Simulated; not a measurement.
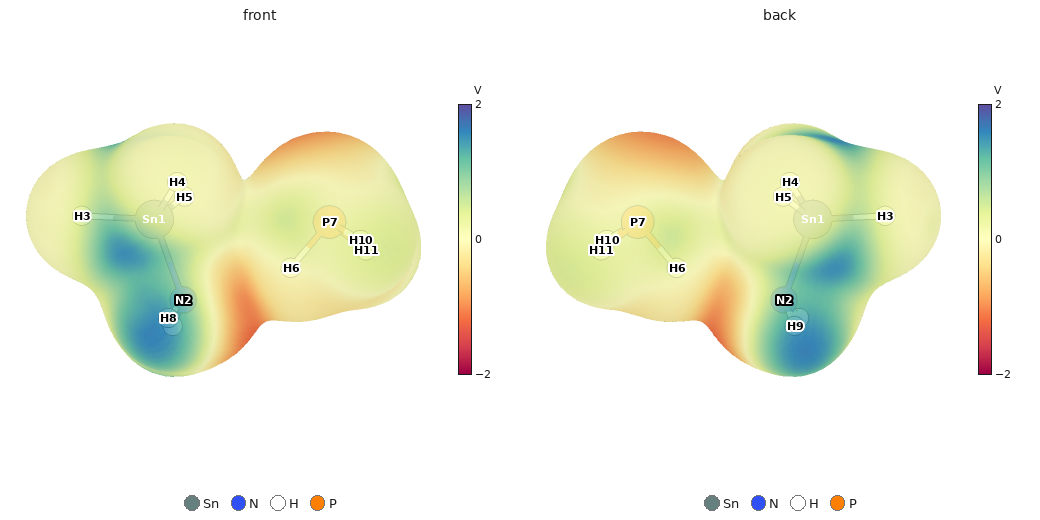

H$_{5}$NSn···PH$_{3}$. The molecular electrostatic potential painted on the density surface at 0.002 e/bohr³, seen from the front and from behind; red is negative and blue positive.

The reactant side of a reaction path; geometry: PBE0-D4/def2-TZVP; core potentials replace the inner electrons of Sn.

Method: RKS PBE0-D4/def2-TZVPP.

Input

```
crystal:
  periodic: [false, false, false]
  atoms:
    - {symbol: Sn, position_ang: [-0.946906, -1.378051, 0.678886]}
    - {symbol: N, position_ang: [1.044603, -0.947669, 0.648855]}
    - {symbol: H, position_ang: [-1.294746, -2.855954, 1.479263]}
    - {symbol: H, position_ang: [-1.687324, -0.083253, 1.500862]}
    - {symbol: H, position_ang: [-1.421555, -1.471624, -0.953958]}
    - {symbol: H, position_ang: [0.685136, 1.318892, -0.677615]}
    - {symbol: P, position_ang: [-0.245966, 2.209786, -1.276604]}
    - {symbol: H, position_ang: [1.440996, -0.861998, 1.576761]}
    - {symbol: H, position_ang: [1.587616, -1.648152, 0.159153]}
    - {symbol: H, position_ang: [0.322385, 3.360726, -0.670176]}
    - {symbol: H, position_ang: [0.515761, 2.357300, -2.465527]}
basis:
  gaussian: {orbitals: def2-TZVPP}
hamiltonian: {xc: pbe0, dispersion: d4}
output: {orbitals: {seedname: orbitals}}
```

Command:

```sh
dft run in.yaml --threads 4 --pin off --events-out ev --progress --plain --max-ram 9574MiB
```

### Which sites attract a positive test charge, and which a negative one?

A positive charge is drawn to the negative regions and a negative charge to the positive ones. The most negative region (about −1.1 V, or −25 kcal/mol for a unit charge) lies over N2, the most positive (about +1.6 V, or +37 kcal/mol for a unit charge) over Sn1, H8 and H9. N2 is a likely acceptor of a hydrogen bond.

Time and hardware: the PBE0-D4/def2-TZVPP run behind this (11 atoms in its input) took 2.5 s of wall time on 4 threads of Arm Neoverse V1. The host was shared with other jobs. The program was a development build.
